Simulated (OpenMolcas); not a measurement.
**H3O+ (SMILES [OH3+]): a chain of runs**

Aim: the energy (UHF/STO-3G), then a single-point energy (CASSCF(2,2)/STO-3G), then a single-point energy (CASPT2(2,2)/STO-3G), then a single-point energy (SC-NEVPT2(2,2)/STO-3G), then the energy (MRCI(2,2)/STO-3G) of H3O+. 

The calculation is run with OpenMolcas 26.06.

## 1. The molecule

H3O+: 4 atoms, total charge +1, spin state singlet. As SMILES, `[OH3+]`. The O1–H2 distance was set to 1.956 Å, away from the relaxed value. At this shape a bond of the SMILES string is far longer than usual.

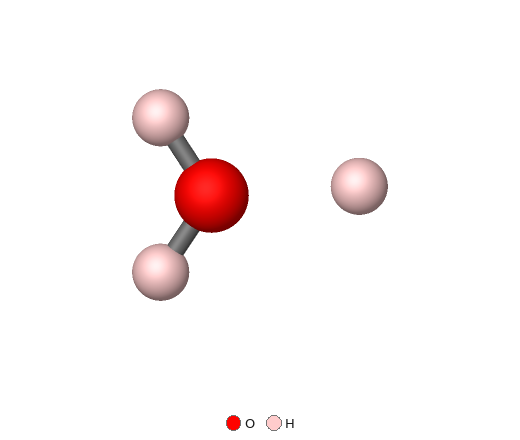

The structure, seen from a chosen angle (oxygen red, hydrogen pink).

## 2. A single-point energy at UHF/STO-3G (run 1)

step1.inp reads:

```
&GATEWAY
BASLIB
$CurrDir
COORD
4
angstrom
O        0.144880      -1.031831      -0.120659
H        0.219060       0.918440       0.015140
H       -0.445980      -1.343421      -0.835279
H       -0.029230      -1.468581       0.737121
BASIS
STO-3G
GROUP
NoSym
&SEWARD
&SCF
UHF
CHARGE
1
SCRAMBLE
0.25
PRORBITALS
1 1
```

The basis set STO-3G is read from a file made from the Basis Set Exchange's data (not shown).

Run with:

```bash
export MOLCAS_MEM=1860
pymolcas step1.inp > step1.log
```

The log of the run:

```text
--- Start Module: gateway ---
[...]
--- Stop Module: gateway /rc=_RC_ALL_IS_WELL_ ---
--- Start Module: seward ---
[...]
      Basis functions            8
--- Stop Module: seward /rc=_RC_ALL_IS_WELL_ ---
--- Start Module: scf ---
[...]
       Convergence after  35 Iterations
[...]
::    Total SCF energy                                -75.1363474848
[...]
      Total spin, S                                     0.5541219428
[...]
      Total electronic charge=   10.000000
      Total            charge=    1.000000
[...]
      Dipole Moment (debye):
      Origin of the operator (angstrom)=    0.1083   -0.9681   -0.1059
                   X= -1.8495E+00               Y= -1.2038E+00               Z=  3.9437E-01           Total=  2.2417E+00
      Center of Charge (angstrom)
[...]
--- Stop Module: scf /rc=_RC_ALL_IS_WELL_ ---
[...]
```

Run time: 2.1 s. Hardware: 1 thread of Intel Xeon Platinum 8488C (Sapphire Rapids), shared host; peak memory 0.37 GiB.

## 3. A single-point energy at CASSCF(2,2)/STO-3G (run 2)

step2.inp reads:

```
>>> EXPORT MOLCAS_PRINT=2
&GATEWAY
BasLib=$CurrDir
Coord
4
angstrom
O        0.144880      -1.031831      -0.120659
H        0.219060       0.918440       0.015140
H       -0.445980      -1.343421      -0.835279
H       -0.029230      -1.468581       0.737121
Basis=STO-3G
Group=NoSym
&SEWARD
&RASSCF
FileOrb=$CurrDir/step1.UnaOrb
Spin=1
Nactel=2 0 0
Inactive=4
Ras2=2
OrbListing=Nothing
```

The basis set STO-3G is read from a file made from the Basis Set Exchange's data (not shown).

Run with:

```bash
export MOLCAS_MEM=1860
pymolcas step2.inp > step2.log
```

The log of the run:

```text
--- Start Module: gateway ---
[...]
--- Stop Module: gateway /rc=_RC_ALL_IS_WELL_ ---
--- Start Module: seward ---
[...]
      Basis functions            8
--- Stop Module: seward /rc=_RC_ALL_IS_WELL_ ---
--- Start Module: rasscf ---
[...]
      Number of active orbitals                  2
[...]
      Spin quantum number                      0.0
[...]
      Active orbitals                            2
[...]
      Number of CSFs                             3
[...]
      Number of root(s) required                 1
[...]
      Convergence after 15 iterations
[...]
      printout of CI-coefficients larger than  0.05 for root  1
      energy=     -75.153823
      conf/sym  11     Coeff  Weight
             1  20  -0.91308 0.83372
             3  02   0.40778 0.16628
      Natural orbitals and occupation numbers for root  1
      sym 1:   1.667433   0.332567
      ************************************************************************************************************************
      *                                                    Final results                                                     *
[...]
::    RASSCF root number  1 Total energy:    -75.15382313
[...]
      Total electronic charge=   10.000000
      Total            charge=    1.000000
[...]
      Dipole Moment (debye):
      Origin of the operator (angstrom)=    0.1083   -0.9681   -0.1059
                   X= -1.8053E+00               Y= -2.8923E-01               Z=  4.5552E-01           Total=  1.8842E+00
      Center of Charge (angstrom)
[...]
--- Stop Module: rasscf /rc=_RC_ALL_IS_WELL_ ---
[...]
```

It took 1.9 s on 1 thread of Intel Xeon Platinum 8488C (Sapphire Rapids), shared host; peak memory 0.37 GiB.

## 4. The energy at CASPT2(2,2)/STO-3G (run 3)

step3.input reads:

```
* H3O CASPT2

&GATEWAY
  BasLib
  $CurrDir
  Coord
  4
  angstrom
  O        0.144880      -1.031831      -0.120659
  H        0.219060       0.918440       0.015140
  H       -0.445980      -1.343421      -0.835279
  H       -0.029230      -1.468581       0.737121
  Basis
  STO-3G
  Group
  NoSym

&SEWARD

&RASSCF
  FileOrb
  $CurrDir/step2.RasOrb
  Spin
  1
  Nactel
  2 0 0
  Inactive
  4
  Ras2
  2
  OrbListing
  Nothing

&CASPT2
  Imaginary
  0.1
  Frozen
  1
```

The basis set STO-3G is read from a file made from the Basis Set Exchange's data (not shown).

Run with:

```bash
export MOLCAS_MEM=1860
pymolcas step3.input > step3.log
```

The log of the run:

```text
--- Start Module: gateway ---
[...]
--- Stop Module: gateway /rc=_RC_ALL_IS_WELL_ ---
[...]
      Basis functions            8
[...]
--- Start Module: rasscf ---
[...]
      Number of active orbitals                  2
[...]
      Spin quantum number                      0.0
[...]
      Active orbitals                            2
[...]
      Number of CSFs                             3
[...]
      Number of root(s) required                 1
[...]
      Convergence after  4 iterations
[...]
      printout of CI-coefficients larger than  0.05 for root  1
      energy=     -75.153823
      conf/sym  11     Coeff  Weight
             1  20  -0.91308 0.83372
             3  02   0.40778 0.16628
      Natural orbitals and occupation numbers for root  1
      sym 1:   1.667438   0.332562
      ************************************************************************************************************************
      *                                                    Final results                                                     *
[...]
::    RASSCF root number  1 Total energy:    -75.15382313
[...]
      Total electronic charge=   10.000000
      Total            charge=    1.000000
[...]
      Dipole Moment (debye):
      Origin of the operator (angstrom)=    0.1083   -0.9681   -0.1059
                   X= -1.8052E+00               Y= -2.8917E-01               Z=  4.5552E-01           Total=  1.8841E+00
      Center of Charge (angstrom)
[...]
--- Stop Module: rasscf /rc=_RC_ALL_IS_WELL_ ---
--- Start Module: caspt2 ---
[...]
 ###    WARNING: User changed nr of frozen orbitals.                         ###
 ###############################################################################
[...]
      E2 (Variational):          -0.0367649757
      Total energy:             -75.1905881032
[...]
      Reference weight:           0.98506
[...]
::    CASPT2 Root  1     Total energy:    -75.19058810
[...]
--- Stop Module: caspt2 /rc=_RC_ALL_IS_WELL_ ---
[...]
```

Run time: 1.7 s. Hardware: 1 thread of Intel Xeon Platinum 8488C (Sapphire Rapids), shared host; peak memory 0.37 GiB.

## 5. A single-point energy at SC-NEVPT2(2,2)/STO-3G (run 4)

step4.inp reads:

```
* H3O NEVPT2

&GATEWAY
  BasLib=$CurrDir
  Coord
  4
  angstrom
  O        0.144880      -1.031831      -0.120659
  H        0.219060       0.918440       0.015140
  H       -0.445980      -1.343421      -0.835279
  H       -0.029230      -1.468581       0.737121
  Basis=STO-3G
  Group=NoSym

&SEWARD

&RASSCF
  FileOrb=$CurrDir/step2.RasOrb
  Spin=1
  Nactel=2 0 0
  Inactive=4
  Ras2=2
  OrbListing=Nothing

&CASPT2
  SC-NEVPT2
  Frozen=1
```

The basis set STO-3G is read from a file made from the Basis Set Exchange's data (not shown).

Run with:

```bash
export MOLCAS_MEM=1860
pymolcas step4.inp > step4.log
```

The log of the run:

```text
--- Start Module: gateway ---
[...]
--- Stop Module: gateway /rc=_RC_ALL_IS_WELL_ ---
[...]
      Basis functions            8
[...]
--- Start Module: rasscf ---
[...]
      Number of active orbitals                  2
[...]
      Spin quantum number                      0.0
[...]
      Active orbitals                            2
[...]
      Number of CSFs                             3
[...]
      Number of root(s) required                 1
[...]
      Convergence after  4 iterations
[...]
      printout of CI-coefficients larger than  0.05 for root  1
      energy=     -75.153823
      conf/sym  11     Coeff  Weight
             1  20  -0.91308 0.83372
             3  02   0.40778 0.16628
      Natural orbitals and occupation numbers for root  1
      sym 1:   1.667438   0.332562
      ************************************************************************************************************************
      *                                                    Final results                                                     *
[...]
::    RASSCF root number  1 Total energy:    -75.15382313
[...]
      Total electronic charge=   10.000000
      Total            charge=    1.000000
[...]
      Dipole Moment (debye):
      Origin of the operator (angstrom)=    0.1083   -0.9681   -0.1059
                   X= -1.8052E+00               Y= -2.8917E-01               Z=  4.5552E-01           Total=  1.8841E+00
      Center of Charge (angstrom)
[...]
--- Stop Module: rasscf /rc=_RC_ALL_IS_WELL_ ---
--- Start Module: caspt2 ---
[...]
 ###    WARNING: User changed nr of frozen orbitals.                         ###
 ###############################################################################
[...]
      E2 (Variational):          -0.0367588313
[...]
      E2 (Variational):          -0.0366714332
      Total energy:             -75.1904945608
[...]
      Reference weight:           0.98523
[...]
::    SC-NEVPT2 Root  1     Total energy:    -75.19049456
[...]
--- Stop Module: caspt2 /rc=_RC_ALL_IS_WELL_ ---
[...]
```

Wall time 1.8 s (1 thread of Intel Xeon Platinum 8488C (Sapphire Rapids), shared host); peak memory 0.37 GiB.

## 6. The energy at MRCI(2,2)/STO-3G (run 5)

step5.input reads:

```
&GATEWAY
  BasLib=$CurrDir
  Coord
  4
  angstrom
  O        0.144880      -1.031831      -0.120659
  H        0.219060       0.918440       0.015140
  H       -0.445980      -1.343421      -0.835279
  H       -0.029230      -1.468581       0.737121
  Basis=STO-3G
  Group=NoSym

&SEWARD

&RASSCF
  FileOrb=$CurrDir/step2.RasOrb
  Spin=1
  Nactel=2 0 0
  Inactive=4
  Ras2=2
  OrbListing=Nothing

&MOTRA
  LumOrb
  Frozen=1

&GUGA
  Electrons=8
  Spin=1
  Inactive=3
  Active=2
  CIAll=1

&MRCI
  SDCI
```

The basis set STO-3G is read from a file made from the Basis Set Exchange's data (not shown).

Run with:

```bash
export MOLCAS_MEM=1860
pymolcas step5.input > step5.log
```

The log of the run:

```text
--- Start Module: gateway ---
[...]
--- Stop Module: gateway /rc=_RC_ALL_IS_WELL_ ---
[...]
      Basis functions            8
[...]
      Number of active orbitals                  2
[...]
      Spin quantum number                      0.0
[...]
      Active orbitals                            2
[...]
      Number of CSFs                             3
[...]
      Number of root(s) required                 1
[...]
      Convergence after  4 iterations
[...]
      printout of CI-coefficients larger than  0.05 for root  1
      energy=     -75.153823
      conf/sym  11     Coeff  Weight
             1  20  -0.91308 0.83372
             3  02   0.40778 0.16628
      Natural orbitals and occupation numbers for root  1
      sym 1:   1.667438   0.332562
      ************************************************************************************************************************
      *                                                    Final results                                                     *
[...]
::    RASSCF root number  1 Total energy:    -75.15382313
[...]
      Dipole Moment (debye):
      Origin of the operator (angstrom)=    0.1083   -0.9681   -0.1059
                   X= -1.8052E+00               Y= -2.8917E-01               Z=  4.5552E-01           Total=  1.8841E+00
      Center of Charge (angstrom)
[...]
      *** WARNING: Default frozen orbitals is overwritten by user input.
      *** Default values:   1
[...]
--- Start Module: guga ---
[...]
--- Stop Module: guga /rc=_RC_ALL_IS_WELL_ ---
--- Start Module: mrci ---
[...]
       (But an ACPF correction will be computed)
       USE THE DEFAULT ACPF G-VALUE GFAC=  0.25000000000000000
[...]
                      CI ENERGY:   -75.20224362
[...]
                ACPF CORRECTION:    -0.00101226
[...]
      Total electronic charge=   10.000000
      Total            charge=    1.000000
[...]
     ACPF CORRECTION:     -0.00101226
[...]
  CI State   1     Total energy:    -75.20224362     QDav:     -0.00135915     QACPF:     -0.00101226
[...]
--- Stop Module: mrci /rc=_RC_ALL_IS_WELL_ ---
[...]
```

Wall time 1.8 s (1 thread of Intel Xeon Platinum 8488C (Sapphire Rapids), shared host); peak memory 0.37 GiB.

## 7. Results

```
                                  quantity         value
           run 1, UHF/STO-3G: total energy  -75.13635 Eh
            run 1, UHF/STO-3G: HOMO energy     -18.56 eV
            run 1, UHF/STO-3G: LUMO energy      -5.77 eV
          run 1, UHF/STO-3G: HOMO–LUMO gap      12.78 eV
                   run 1, UHF/STO-3G: ⟨S²⟩         0.861
   run 2, CASSCF(2,2)/STO-3G: total energy  -75.15382 Eh
   run 3, CASPT2(2,2)/STO-3G: total energy  -75.19059 Eh
run 4, SC-NEVPT2(2,2)/STO-3G: total energy  -75.19049 Eh
     run 5, MRCI(2,2)/STO-3G: total energy  -75.20224 Eh
```

In words: ⟨S²⟩ (run 1, UHF/STO-3G) is 0.86 where a pure singlet has 0.00: the reference is spin-contaminated. Mulliken charges (run 2, CASSCF(2,2)/STO-3G) run from -0.01 on O1 to +0.43 on H3.
